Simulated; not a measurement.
## C2H5ClO2Si: molecular dynamics

C2H5ClO2Si, SMILES O[SiH]1COC1Cl, computed with RKS r2SCAN-D4/STO-3G.

One setting was made poor on purpose. It belongs to a series of runs on one base structure; here: dynamics from the start.

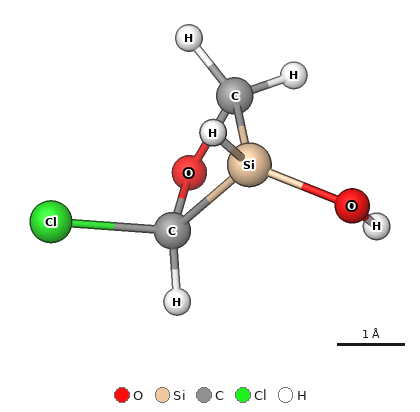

Fig. 1: The input geometry (ball-and-stick view, seen at a tilt).

### Key numbers

| quantity | value |
| --- | --- |
| outcome | finished |
| mean temperature over the second half | 681966088 K |
| trajectory | 40 steps, 160 fs |
| ensemble | nve |
| temperature in the input | 400.0 K |
| time step | 4.0 fs |
| potential energy (last step) | −26290.1059 eV |
| mean-field energy (last step) | −26290.0793 eV |
| largest force (length of the vector) (last step) | 4.558 eV/Å |
| hardware | 1 thread of Intel Xeon (Granite Rapids), 32 GiB of memory available, shared host |
| wall time | 13 min |
| peak memory | 0.14 GiB |

A deliberately poor setting: time step. So short a trajectory is not equilibrated. The integration failed: the conserved energy drifts or the temperature runs away, so the later frames and the averages aren't results; the time step is too long for this system.

### Input
```yaml
crystal:
  periodic: [false, false, false]
  atoms:
    - { symbol: O, position_ang: [0.195253, -2.200507, -0.687985] }
    - { symbol: Si, position_ang: [0.012706, -0.87666, 0.359842] }
    - { symbol: C, position_ang: [1.154019, 0.62705, 0.123299] }
    - { symbol: O, position_ang: [0.038745, 1.427994, -0.519175] }
    - { symbol: C, position_ang: [-1.093086, 0.589159, -0.17305] }
    - { symbol: Cl, position_ang: [-2.05845, 1.27125, 1.348269] }
    - { symbol: H, position_ang: [0.353001, -1.78083, -1.604811] }
    - { symbol: H, position_ang: [-0.180755, -1.429003, 1.684559] }
    - { symbol: H, position_ang: [2.00248, 0.571547, -0.58465] }
    - { symbol: H, position_ang: [1.504134, 1.126239, 1.0485] }
    - { symbol: H, position_ang: [-1.862548, 0.616661, -0.974197] }
basis:
  gaussian: { orbitals: STO-3G }
hamiltonian:
  xc: r2scan
  dispersion: d4
md:
  timestep: 4.0
  n_steps: 40
  ensemble: nve
  temperature: 400.0
  initial_velocities: maxwell_boltzmann
  seed: 52997
```

Launched with:
```bash
dft run input.yaml --threads 1 --pin off --max-ram 2048MiB --backend cpu --events-out ev --progress --plain --runs-dir out
```

### Output
```
Engine: dft, x86_64-unknown-linux-gnu
Functional definition: r2SCAN
  parameter k0 = 0.174
  parameter k1 = 0.065
  parameter a1 = 4.9479
  exchange = r2scan_x(k0 = k0, k1 = k1, a1 = a1)
  correlation = r2scan_c
614 factors; integrals over basis functions are off by at most 1.2e-5 eV
mean field evaluation 1: about -26333.8416 eV, gradient 2.8e1 eV
mean field evaluation 2: about -26326.5034 eV, gradient 6.1e1 eV
mean field evaluation 4: about -26336.7102 eV, gradient 2.3e0 eV
mean field evaluation 8: about -26336.6286 eV, gradient 5.9e-2 eV
mean field -26336.62864499 eV, -967.8532510952 hartree, gradient 2.0e-5 eV, S^2 0.000000; 0 other end points of the search recorded, 0 dependent functions left out
the calculation of the forces begins
reference -26336.62865095 eV, -967.8532513145 hartree; 32, 32 occupied and 11, 11 virtual orbitals, 614 factors
md step     0: t =     0.00 fs  T =   400.0 K  F+E_penalty+E_count = -26336.69729290 eV  E_kin = 0.465336 eV  conserved = -26336.23195690 eV  (24 SCF iters)
these checks for a lower state are left out or cut short: starts, cluster_reference, orbital_swaps, neighbouring_geometries, increment
614 factors; integrals over basis functions are off by at most 2.1e-5 eV
mean field evaluation 16: about -26335.7425 eV, gradient 6.4e0 eV
mean field -26335.86801172 eV, -967.8252983384 hartree, gradient 1.4e-5 eV, S^2 0.000000; 0 other end points of the search recorded, 0 dependent functions left out
[... from here on the field's lines of each further geometry are left out, up to the last ...]
md step     1: t =     4.00 fs  T =   496.9 K  F+E_penalty+E_count = -26335.93651295 eV  E_kin = 0.578020 eV  conserved = -26335.35849281 eV  (26 SCF iters, 7 dispersion substeps)
md step     2: t =     8.00 fs  T =  4744.9 K  F+E_penalty+E_count = -26330.34475581 eV  E_kin = 5.519932 eV  conserved = -26324.82482396 eV  (35 SCF iters, 7 dispersion substeps)
md step     3: t =    12.00 fs  T = 35618.1 K  F+E_penalty+E_count = -26321.22222018 eV  E_kin = 41.435967 eV  conserved = -26279.78625346 eV  (41 SCF iters, 25 dispersion substeps)
md step     4: t =    16.00 fs  T = 169701289.6 K  F+E_penalty+E_count = -25981.57152287 eV  E_kin = 197420.296620 eV  conserved = 171438.72509715 eV  (257 SCF iters, 39 dispersion substeps)
md step     5: t =    20.00 fs  T = 681826083.1 K  F+E_penalty+E_count = -26288.65409125 eV  E_kin = 793195.548956 eV  conserved = 766906.89486521 eV  (1845 SCF iters)
md step     6: t =    24.00 fs  T = 681964301.9 K  F+E_penalty+E_count = -26295.43885382 eV  E_kin = 793356.344380 eV  conserved = 767060.90552649 eV  (323 SCF iters)
md step     7: t =    28.00 fs  T = 681964479.7 K  F+E_penalty+E_count = -26295.49946365 eV  E_kin = 793356.551254 eV  conserved = 767061.05179005 eV  (165 SCF iters)
md step     8: t =    32.00 fs  T = 681964004.3 K  F+E_penalty+E_count = -26294.89645623 eV  E_kin = 793355.998201 eV  conserved = 767061.10174488 eV  (205 SCF iters)
md step     9: t =    36.00 fs  T = 681963902.1 K  F+E_penalty+E_count = -26294.74425511 eV  E_kin = 793355.879257 eV  conserved = 767061.13500223 eV  (174 SCF iters)
md step    10: t =    40.00 fs  T = 681963842.0 K  F+E_penalty+E_count = -26294.84513812 eV  E_kin = 793355.809354 eV  conserved = 767060.96421582 eV  (181 SCF iters)
md step    11: t =    44.00 fs  T = 681963406.7 K  F+E_penalty+E_count = -26293.74696566 eV  E_kin = 793355.302977 eV  conserved = 767061.55601128 eV  (235 SCF iters)
md step    12: t =    48.00 fs  T = 681963441.0 K  F+E_penalty+E_count = -26293.56364163 eV  E_kin = 793355.342888 eV  conserved = 767061.77924603 eV  (323 SCF iters)
md step    13: t =    52.00 fs  T = 681962507.8 K  F+E_penalty+E_count = -26292.37624472 eV  E_kin = 793354.257299 eV  conserved = 767061.88105473 eV  (291 SCF iters)
md step    14: t =    56.00 fs  T = 681963038.0 K  F+E_penalty+E_count = -26293.15516057 eV  E_kin = 793354.874078 eV  conserved = 767061.71891778 eV  (297 SCF iters)
md step    15: t =    60.00 fs  T = 681963120.4 K  F+E_penalty+E_count = -26293.06014622 eV  E_kin = 793354.969981 eV  conserved = 767061.90983491 eV  (282 SCF iters)
md step    16: t =    64.00 fs  T = 681963044.0 K  F+E_penalty+E_count = -26293.50929086 eV  E_kin = 793354.881090 eV  conserved = 767061.37179941 eV  (270 SCF iters)
md step    17: t =    68.00 fs  T = 681962161.4 K  F+E_penalty+E_count = -26292.28064361 eV  E_kin = 793353.854316 eV  conserved = 767061.57367192 eV  (272 SCF iters)
md step    18: t =    72.00 fs  T = 681961918.0 K  F+E_penalty+E_count = -26291.95779675 eV  E_kin = 793353.571144 eV  conserved = 767061.61334684 eV  (216 SCF iters)
md step    19: t =    76.00 fs  T = 681962470.7 K  F+E_penalty+E_count = -26292.94341619 eV  E_kin = 793354.214060 eV  conserved = 767061.27064372 eV  (255 SCF iters)
md step    20: t =    80.00 fs  T = 681962246.7 K  F+E_penalty+E_count = -26290.49210789 eV  E_kin = 793353.953470 eV  conserved = 767063.46136218 eV  (254 SCF iters)
md step    21: t =    84.00 fs  T = 681965038.5 K  F+E_penalty+E_count = -26290.60142508 eV  E_kin = 793357.201314 eV  conserved = 767066.59988906 eV  (317 SCF iters)
md step    22: t =    88.00 fs  T = 681963392.4 K  F+E_penalty+E_count = -26288.73618199 eV  E_kin = 793355.286405 eV  conserved = 767066.55022334 eV  (307 SCF iters)
md step    23: t =    92.00 fs  T = 681963404.6 K  F+E_penalty+E_count = -26288.88095838 eV  E_kin = 793355.300512 eV  conserved = 767066.41955329 eV  (319 SCF iters)
md step    24: t =    96.00 fs  T = 681964157.9 K  F+E_penalty+E_count = -26289.71456918 eV  E_kin = 793356.176900 eV  conserved = 767066.46233118 eV  (274 SCF iters)
md step    25: t =   100.00 fs  T = 681965636.9 K  F+E_penalty+E_count = -26291.43742121 eV  E_kin = 793357.897464 eV  conserved = 767066.46004273 eV  (182 SCF iters)
md step    26: t =   104.00 fs  T = 681967630.6 K  F+E_penalty+E_count = -26293.86954928 eV  E_kin = 793360.216789 eV  conserved = 767066.34724019 eV  (204 SCF iters)
md step    27: t =   108.00 fs  T = 681966825.1 K  F+E_penalty+E_count = -26291.51571394 eV  E_kin = 793359.279758 eV  conserved = 767067.76404370 eV  (443 SCF iters)
md step    28: t =   112.00 fs  T = 681969434.7 K  F+E_penalty+E_count = -26292.37507564 eV  E_kin = 793362.315644 eV  conserved = 767069.94056816 eV  (628 SCF iters)
md step    29: t =   116.00 fs  T = 681967497.1 K  F+E_penalty+E_count = -26290.05300273 eV  E_kin = 793360.061580 eV  conserved = 767070.00857714 eV  (855 SCF iters)
md step    30: t =   120.00 fs  T = 681966279.4 K  F+E_penalty+E_count = -26288.85805426 eV  E_kin = 793358.644960 eV  conserved = 767069.78690536 eV  (269 SCF iters)
md step    31: t =   124.00 fs  T = 681965364.7 K  F+E_penalty+E_count = -26287.32463461 eV  E_kin = 793357.580758 eV  conserved = 767070.25612354 eV  (375 SCF iters)
md step    32: t =   128.00 fs  T = 681967533.5 K  F+E_penalty+E_count = -26290.43111954 eV  E_kin = 793360.103917 eV  conserved = 767069.67279716 eV  (205 SCF iters)
md step    33: t =   132.00 fs  T = 681969082.4 K  F+E_penalty+E_count = -26292.08855359 eV  E_kin = 793361.905746 eV  conserved = 767069.81719214 eV  (210 SCF iters)
md step    34: t =   136.00 fs  T = 681967969.9 K  F+E_penalty+E_count = -26290.92492941 eV  E_kin = 793360.611557 eV  conserved = 767069.68662729 eV  (135 SCF iters)
md step    35: t =   140.00 fs  T = 681966008.6 K  F+E_penalty+E_count = -26288.49201872 eV  E_kin = 793358.329936 eV  conserved = 767069.83791740 eV  (288 SCF iters)
md step    36: t =   144.00 fs  T = 681964828.6 K  F+E_penalty+E_count = -26287.08837201 eV  E_kin = 793356.957114 eV  conserved = 767069.86874153 eV  (269 SCF iters)
md step    37: t =   148.00 fs  T = 681965004.1 K  F+E_penalty+E_count = -26287.32774235 eV  E_kin = 793357.161306 eV  conserved = 767069.83356392 eV  (332 SCF iters)
md step    38: t =   152.00 fs  T = 681966104.5 K  F+E_penalty+E_count = -26288.68919322 eV  E_kin = 793358.441480 eV  conserved = 767069.75228635 eV  (269 SCF iters)
md step    39: t =   156.00 fs  T = 681967100.2 K  F+E_penalty+E_count = -26289.87035979 eV  E_kin = 793359.599769 eV  conserved = 767069.72940885 eV  (440 SCF iters)
the calculation of the forces begins
reference -26290.07930423 eV, -966.1425943746 hartree; 32, 32 occupied and 11, 11 virtual orbitals, 549 factors
549 factors; integrals over basis functions are off by at most 2.0e-5 eV
mean field evaluation 1568: about -26284.4894 eV, gradient 6.3e0 eV
mean field evaluation 1600: about -26290.0793 eV, gradient 5.8e-2 eV
mean field evaluation 1632: about -26290.0799 eV, gradient 3.6e-1 eV
mean field evaluation 1664: about -26290.0793 eV, gradient 2.1e-3 eV
mean field evaluation 1696: about -26289.9854 eV, gradient 1.8e0 eV
mean field evaluation 1728: about -26290.0789 eV, gradient 3.2e-1 eV
mean field evaluation 1760: about -26290.0782 eV, gradient 3.5e-1 eV
mean field evaluation 1792: about -26290.0790 eV, gradient 5.7e-2 eV
mean field evaluation 1824: about -26289.3857 eV, gradient 9.4e0 eV
mean field evaluation 1856: about -26290.0808 eV, gradient 4.9e-1 eV
mean field -26290.07928464 eV, -966.1425936547 hartree, gradient 1.1e-8 eV, S^2 0.000000; 9 other end points of the search recorded, 0 dependent functions left out
the calculation of the forces begins
reference -26290.07930423 eV, -966.1425943746 hartree; 32, 32 occupied and 11, 11 virtual orbitals, 549 factors
md step    40: t =   160.00 fs  T = 681967311.0 K  F+E_penalty+E_count = -26290.10586538 eV  E_kin = 793359.845017 eV  conserved = 767069.73915123 eV  (2645 SCF iters)
```

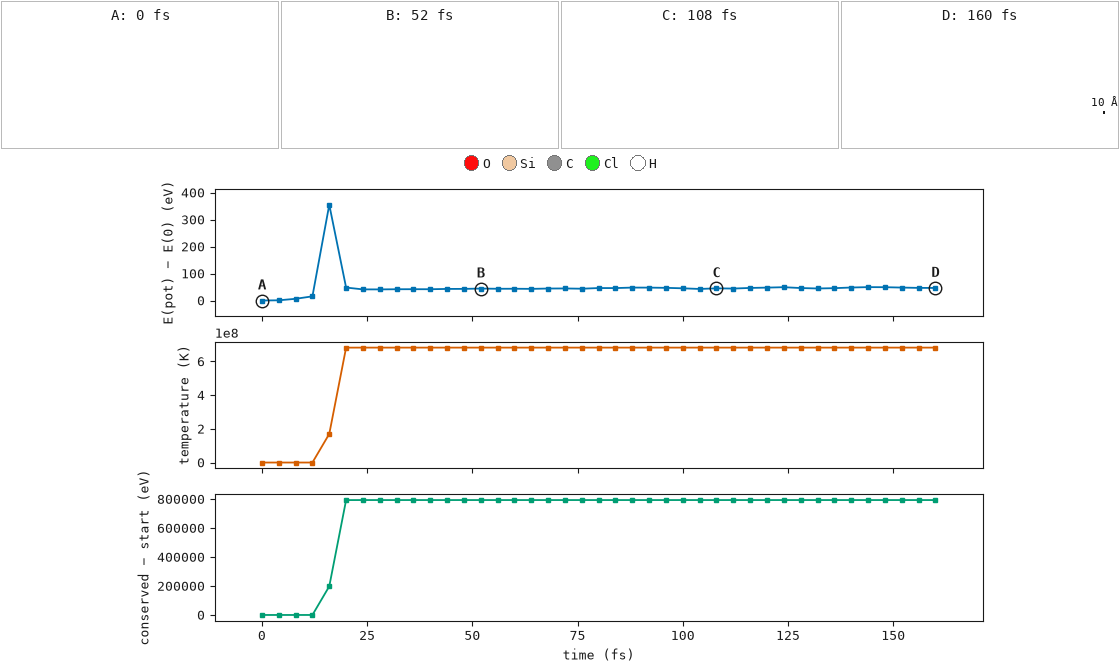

Fig. 2: Frames of the molecular dynamics (ball-and-stick, seen at a tilt) above the curves, on which the letters mark them. The trajectory kept here has 41 frames over 160 fs. The temperature starts at 400 K, ranges from 400 to 681969435 K and averages 681966088 K over the second half. The potential energy ends 46.591 eV above its first value. The conserved quantity stays within 790000 eV. After an unweighted best fit of the last frame on the first, the root-mean-square displacement is 4993.17 Å, and H7 has moved furthest (15757.17 Å).

```
Total energy: -26290.10588497 eV, -966.1435711988 hartree
Atom 0 at   -60.329957  -259.961406  1050.780511 Å, force     0.000002     0.000001     0.000000 eV/Å
Atom 1 at    -1.556134    -0.088695    -3.442446 Å, force     2.705609     2.603928    -1.213462 eV/Å
Atom 2 at    -0.967083     2.256515    -4.280275 Å, force     1.477872    -2.517039     0.512895 eV/Å
Atom 3 at    -0.146195     1.170411     1.850119 Å, force    -4.001007    -0.534595    -2.117203 eV/Å
Atom 4 at    -0.280333     1.110254    -4.045402 Å, force    -4.190689    -0.065184     0.770864 eV/Å
Atom 5 at    -2.187598     0.897547     0.772448 Å, force     4.008212     0.512888     2.046905 eV/Å
Atom 6 at   965.970021  4090.880254 -16688.449625 Å, force     0.000000     0.000000     0.000000 eV/Å
Atom 7 at   -36.885112   -96.523502   252.853458 Å, force     0.000000     0.000000    -0.000000 eV/Å
Atom 8 at    72.436099    -7.658396   -71.995331 Å, force    -0.000001     0.000001     0.000001 eV/Å
Atom 9 at    87.869390    64.516254    77.869843 Å, force    -0.000000     0.000000    -0.000000 eV/Å
Atom 10 at   -60.138136     8.728398   -72.443623 Å, force     0.000000    -0.000000     0.000001 eV/Å
Dipole moment:    11.761837    45.461350  -187.981482 e Å
```

### Trajectory as extended XYZ (Å, eV, eV/Å), 9 of the 41 frames kept, from step=0 to step=40
```
11
Properties=species:S:1:pos:R:3:forces:R:3 step=0 time_fs=0.0 energy=-26336.69729 temperature=400.0
O     0.1953   -2.2005   -0.6880   -0.0007   0.0006   0.0072
Si    0.0127   -0.8767    0.3598    0.0011  -0.0160  -0.0044
C     1.1540    0.6270    0.1233   -0.0010  -0.0026  -0.0039
O     0.0387    1.4280   -0.5192    0.0036   0.0020  -0.0010
C    -1.0931    0.5892   -0.1730   -0.0096   0.0091   0.0015
Cl   -2.0584    1.2712    1.3483    0.0030  -0.0051  -0.0050
H     0.3530   -1.7808   -1.6048   -0.0009   0.0049  -0.0022
H    -0.1808   -1.4290    1.6846    0.0003   0.0027   0.0039
H     2.0025    0.5715   -0.5846    0.0023   0.0027  -0.0005
H     1.5041    1.1262    1.0485   -0.0004   0.0017   0.0023
H    -1.8625    0.6167   -0.9742    0.0023   0.0001   0.0021
11
Properties=species:S:1:pos:R:3:forces:R:3 step=5 time_fs=20.0 energy=-26288.65409 temperature=681826083.1
O    -1.4417   -9.3687   28.4857    0.0000   0.0000   0.0000
Si   -0.0249   -0.9609    0.3782    4.0689   5.3564 -50.9339
C     0.4462    0.4668    0.2001   13.5655   8.8711   3.3217
O     0.0447    1.5184   -0.4586   -1.4064   2.9601  -2.9826
C    -0.9528    0.5647    0.1163   -8.8460   0.6606  -2.6127
Cl   -2.0620    1.2783    1.3459   -0.2473   0.9493   1.4637
H    27.0758  111.5273 -464.4295    0.0000   0.0000   0.0000
H    -0.1354   -1.2531    1.1852   -7.1348 -18.7968  51.7435
H     7.3628   -0.0765   -6.2103   -0.0002  -0.0001   0.0002
H     6.1983    4.4198    4.9679   -0.0001  -0.0002  -0.0001
H    -4.8647    1.1293   -4.7390    0.0004  -0.0003   0.0002
11
Properties=species:S:1:pos:R:3:forces:R:3 step=10 time_fs=40.0 energy=-26294.84514 temperature=681963842.0
O    -9.8543  -45.1677  174.5278    0.0000   0.0000   0.0000
Si   -0.1376   -1.3144   -0.7935   -2.5214   3.6872   3.2210
C     0.4621    1.1284    0.1523   -1.4667  -1.3930  -0.2890
O    -0.0237    2.0024   -0.5586    0.9635   2.4813  -0.6236
C    -0.9453    0.1488    0.3208    1.2471  -2.4091  -0.1747
Cl   -2.1891    1.3915    1.4824    1.7776  -2.3664  -2.1339
H   161.2035  680.0063 -2782.1467    0.0000   0.0000   0.0000
H    -5.3854  -14.8633   37.1382    0.0000   0.0000   0.0000
H    16.6595   -1.1596  -15.6086   -0.0001   0.0000   0.0001
H    17.8658   13.0052   15.3827    0.0000   0.0000   0.0000
H   -12.7616    2.2153  -14.4117    0.0001  -0.0001   0.0001
11
Properties=species:S:1:pos:R:3:forces:R:3 step=15 time_fs=60.0 energy=-26293.06015 temperature=681963120.4
O   -18.2669  -80.9666  320.5699    0.0000   0.0000   0.0000
Si   -0.4629   -1.3155   -1.6282    0.2777   0.9928   1.7513
C     0.0202    1.4532   -0.1986   -1.5116 -13.7291   3.3550
O     0.0270    2.5328   -0.5315    0.3602   9.3916  -2.7675
C    -0.1948   -0.5628   -0.0030   -0.0127   3.7012  -1.6656
Cl   -2.2983    1.4189    1.5763    0.8865  -0.3566  -0.6732
H   295.3313 1248.4853 -5099.8638    0.0000   0.0000   0.0000
H   -10.6354  -28.4733   73.0907    0.0000   0.0000   0.0000
H    25.9556   -2.2427  -25.0064    0.0000   0.0000   0.0000
H    29.5331   21.5903   25.7972    0.0000   0.0000   0.0000
H   -20.6577    3.3008  -24.0837    0.0000   0.0000   0.0000
11
Properties=species:S:1:pos:R:3:forces:R:3 step=20 time_fs=80.0 energy=-26290.49211 temperature=681962246.7
O   -26.6795 -116.7656  466.6120    0.0000   0.0000   0.0000
Si   -0.7535   -1.1406   -2.1810    1.7741   1.8751   2.2037
C    -0.6481    1.4927   -0.5639  -17.6643 -25.8939  -5.6831
O     0.0097    2.2612   -0.3395   18.8104  24.9185   6.6062
C     0.4574   -0.1280   -0.8813   -3.5460  -0.8061  -1.9807
Cl   -2.2942    1.3772    1.5652    0.6258  -0.0936  -1.1462
H   429.4590 1816.9643 -7417.5810    0.0000   0.0000   0.0000
H   -15.8853  -42.0833  109.0433    0.0000   0.0000   0.0000
H    35.2517   -3.3258  -34.4042    0.0000   0.0000   0.0000
H    41.2003   30.1755   36.2117    0.0000   0.0000   0.0000
H   -28.5538    4.3863  -33.7557    0.0000   0.0000   0.0000
11
Properties=species:S:1:pos:R:3:forces:R:3 step=25 time_fs=100.0 energy=-26291.43742 temperature=681965636.9
O   -35.0921 -152.5645  612.6542    0.0000   0.0000   0.0000
Si   -0.8622   -0.7488   -2.4611   -1.6171  -3.7464  -1.3991
C    -0.7658    0.6402   -0.8159    4.1097   7.2778   2.3332
O     0.0392    2.0391   -0.1310   -3.7492  -5.2121  -1.1644
C    -0.1946    0.7123   -2.0567    0.4027   1.9164   1.3021
Cl   -2.2000    1.3062    1.3928    0.8538  -0.2358  -1.0718
H   563.5868 2385.4433 -9735.2982    0.0000   0.0000   0.0000
H   -21.1353  -55.6934  144.9958    0.0000   0.0000   0.0000
H    44.5478   -4.4090  -43.8020    0.0000   0.0000   0.0000
H    52.8676   38.7607   46.6263    0.0000   0.0000   0.0000
H   -36.4499    5.4718  -43.4277    0.0000   0.0000   0.0000
11
Properties=species:S:1:pos:R:3:forces:R:3 step=30 time_fs=120.0 energy=-26288.85805 temperature=681966279.4
O   -43.5047 -188.3635  758.6963    0.0000   0.0000   0.0000
Si   -1.0252   -0.4247   -2.7614   -0.5064  -2.0982  -0.8842
C     0.1482    0.5899   -1.9043   -5.8871   4.6393  -1.5477
O    -0.5193    1.4871    0.5386    5.5082   0.8064  -2.6363
C    -1.2010    1.4260   -2.6320    5.8877  -2.3291   3.3459
Cl   -2.0269    1.2087    1.1084   -5.0024  -1.0185   1.7223
H   697.7145 2953.9223 -12053.0153    0.0000   0.0000   0.0000
H   -26.3852  -69.3034  180.9484    0.0000   0.0000   0.0000
H    53.8439   -5.4921  -53.1998    0.0000   0.0000   0.0000
H    64.5349   47.3459   57.0408    0.0000   0.0000   0.0000
H   -44.3460    6.5574  -53.0997    0.0000   0.0000   0.0000
11
Properties=species:S:1:pos:R:3:forces:R:3 step=35 time_fs=140.0 energy=-26288.49202 temperature=681966008.6
O   -51.9174 -224.1624  904.7384    0.0000   0.0000   0.0000
Si   -1.3294   -0.3890   -3.1376    1.1727   4.7193   1.4912
C    -0.1507    1.5382   -3.8627   -4.1425  -0.7170   7.2976
O    -0.0519    1.3679    1.3120   -4.5964  -0.6973  -0.8704
C    -0.9061    1.4589   -2.4929    2.9466  -3.9766  -8.7327
Cl   -2.2349    1.0367    0.8901    4.6195   0.6716   0.8143
H   831.8423 3522.4013 -14370.7325    0.0000   0.0000   0.0000
H   -31.6352  -82.9135  216.9009    0.0000   0.0000   0.0000
H    63.1400   -6.5753  -62.5976    0.0000   0.0000   0.0000
H    76.2021   55.9311   67.4553    0.0000   0.0000   0.0000
H   -52.2421    7.6429  -62.7716    0.0000   0.0000   0.0000
11
Properties=species:S:1:pos:R:3:forces:R:3 step=40 time_fs=160.0 energy=-26290.10587 temperature=681967311.0
O   -60.3300 -259.9614 1050.7805    0.0000   0.0000   0.0000
Si   -1.5561   -0.0887   -3.4424    2.7056   2.6039  -1.2135
C    -0.9671    2.2565   -4.2803    1.4779  -2.5170   0.5129
O    -0.1462    1.1704    1.8501   -4.0010  -0.5346  -2.1172
C    -0.2803    1.1103   -4.0454   -4.1907  -0.0652   0.7709
Cl   -2.1876    0.8975    0.7724    4.0082   0.5129   2.0469
H   965.9700 4090.8803 -16688.4496    0.0000   0.0000   0.0000
H   -36.8851  -96.5235  252.8535    0.0000   0.0000   0.0000
H    72.4361   -7.6584  -71.9953    0.0000   0.0000   0.0000
H    87.8694   64.5163   77.8698    0.0000   0.0000   0.0000
H   -60.1381    8.7284  -72.4436    0.0000   0.0000   0.0000
```
